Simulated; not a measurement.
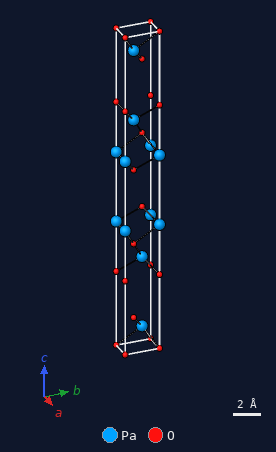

Starting structure of solid Pa$_{2}$O$_{3}$ (built on the Bi2Te3 type). The picture is a ball-and-stick view of the conventional cell (3 times the calculation's cell), seen slightly off an axis. Lengths and directions refer to the drawn axes.

Case: volume 16.554 Å^3/atom.

Theory: DFT PBEsol, scalar-relativistic, plane waves, PAW.

The input:
```yaml
crystal:
  lattice:
    - [1.7158736412, 0.9906601086, 8.1152306214]
    - [-1.7158736412, 0.9906601086, 8.1152306214]
    - [0.0, -1.9813202173, 8.1152306214]
  atoms:
    - { symbol: Pa, position: [0.390649433, 0.390649433, 0.390649433], spin: 0.05 }
    - { symbol: Pa, position: [0.609350567, 0.609350567, 0.609350567], spin: 0.05 }
    - { symbol: O, position: [0.0, 0.0, 0.0] }
    - { symbol: O, position: [0.2327819823, 0.2327819823, 0.2327819823] }
    - { symbol: O, position: [0.7672180177, 0.7672180177, 0.7672180177] }
basis:
  ecutwfc: 420
  ecutrho_ratio: 4
kpoints:
  mp_grid: { grid: [10, 10, 10] }
hamiltonian:
  xc: pbesol
scf:
  occupations: { method: gaussian, width: 0.05 }
output:
  forces: true
  stress: true
  eigenvalues: true
  populations: true
magnetization:
  spin_polarized: true
relax:
  f_tol: 0.01
  max_steps: 40
  cell: { stress_tol: 0.1, fix: [volume] }
```

> Where does the relaxation end?

Over 3 accepted moves (6 points after the start) the energy falls by 3.4 meV per atom. The largest force component goes from 0.29 to 0.0006 eV/Å. Pressure: 3.33 GPa at the start and −0.08 GPa at the end. The line search rejected the trial steps at points 1, 4 of the run. The SCF was repeated once at an unchanged geometry on a basis and grid sized afresh for the cell, which shifted the energy by 0.1 meV per atom at most. The largest moves relative to the cell, 0.046 Å, are those of O4 and O5. O4 goes along −c. Largest moves by element: O 0.046 Å, Pa 0.026 Å. The drawn cell changes at constant volume: a = b 3.432 → 3.453 Å (+0.6 %), c 24.346 → 24.050 Å (−1.2 %). Among the contacts that change: Pa1–Pa2 3.423 → 3.444 Å, Pa1–Pa1 3.432 → 3.453 Å, Pa1–O3 2.423 → 2.438 Å, Pa1–O5 2.244 → 2.258 Å. The space group stays R-3m (No. 166). The program noted that the starting moments weren't kept. The run took roughly 12 core-minutes on a shared host.

Final geometry:

```
Pa O
1.0
     1.72637    0.99672    8.01681
    -1.72637    0.99672    8.01681
     0.00000   -1.99345    8.01681
Pa O
2 3
Direct
  0.39173 0.39173 0.39173
  0.60827 0.60827 0.60827
  0.00000 0.00000 0.00000
  0.23088 0.23088 0.23088
  0.76912 0.76912 0.76912
```

After the run, drawn alike:

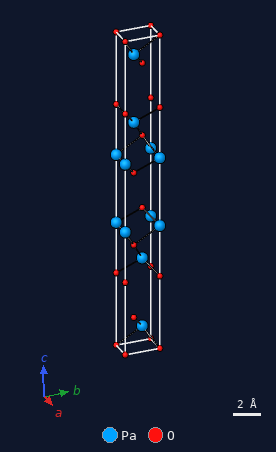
